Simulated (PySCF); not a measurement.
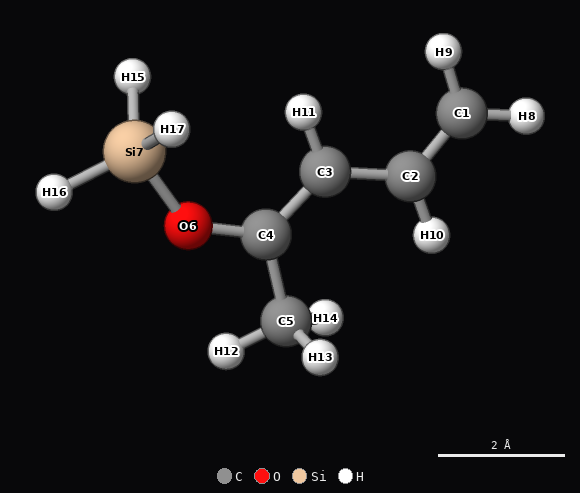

This is the input geometry for a relaxation of C₅H₁₀OSi. The picture is a ball-and-stick view, seen at a tilt.

The start comes from GFN2-xTB. Its atoms were then displaced at random by about 0.01 Å.

These are results of PBE0-D3(BJ)/def2-SVP geometry optimisation, gas phase (PySCF 2.14.0, density-fitted response routines), not measurements.

```xyz
17

C    -2.7984    1.0631    0.1048
C    -1.9264    0.1173    0.2705
C    -0.5189    0.3464    0.2280
C     0.4779   -0.5856    0.3998
C     0.1803   -2.0515    0.6468
O     1.7600   -0.2997    0.3428
Si    2.6398    1.0341    0.0366
H    -3.8616    0.9029    0.1292
H    -2.5229    2.1135   -0.0622
H    -2.2555   -0.8947    0.4547
H    -0.1890    1.3644    0.0690
H     1.0876   -2.4986    1.0734
H    -0.0941   -2.5423   -0.2841
H    -0.6531   -2.1782    1.3645
H     2.3351    2.0822    1.0078
H     3.9656    0.4958    0.1938
H     2.3572    1.5429   -1.3157
```

Predict the outcome.

H13 moves most after the best rigid fit: 0.76 Å. Largest moves by element: H 0.76 Å, O 0.13 Å, C 0.13 Å, Si 0.09 Å. Among the contacts that change: O6–Si7 1.627 → 1.682 Å, Si7–H16 1.439 → 1.486 Å, C1–C2 1.297 → 1.342 Å, C4–O6 1.315 → 1.355 Å. Among the angles between lasting bonds that change: C4–O6–Si7 135.5° → 128.1°, O6–Si7–H16 99.8° → 104.8°, C3–C4–C5 122.2° → 126.8°. Among other motions, groups turn about C4–C5 by about 40°. After 11 geometry steps the energy has fallen by 33.2 kJ/mol.

Final geometry:

```xyz
17

C    -2.7812    1.1717    0.1649
C    -1.9021    0.1668    0.3045
C    -0.4634    0.3203    0.2504
C     0.4548   -0.6621    0.3976
C     0.1846   -2.1055    0.6509
O     1.7869   -0.4243    0.3293
Si    2.5658    1.0266   -0.0135
H    -3.8582    0.9983    0.2139
H    -2.4481    2.2005   -0.0035
H    -2.2939   -0.8425    0.4700
H    -0.1010    1.3402    0.0724
H     0.6711   -2.4125    1.5903
H     0.6307   -2.7120   -0.1532
H    -0.8851   -2.3324    0.7149
H     2.2585    2.0518    1.0270
H     4.0132    0.6911   -0.0024
H     2.1510    1.5358   -1.3538
```

The end point in the same view:

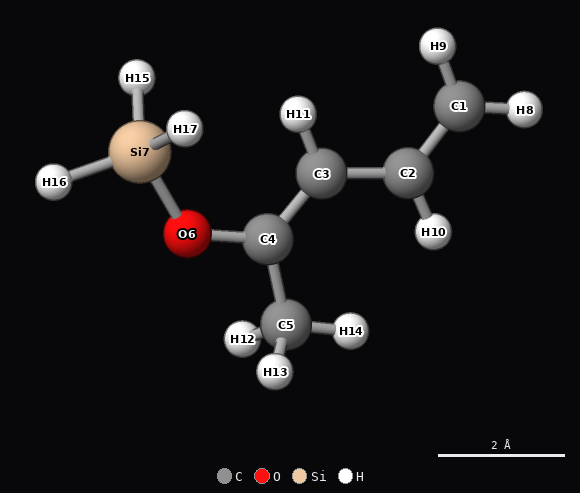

Run time: the PBE0-D3(BJ)/def2-SVP geometry optimisation behind this (17 atoms in its input) took 2.1 min of wall time on one thread of Arm Neoverse V2, with a peak memory of 0.61 GiB. The host was shared with other jobs.
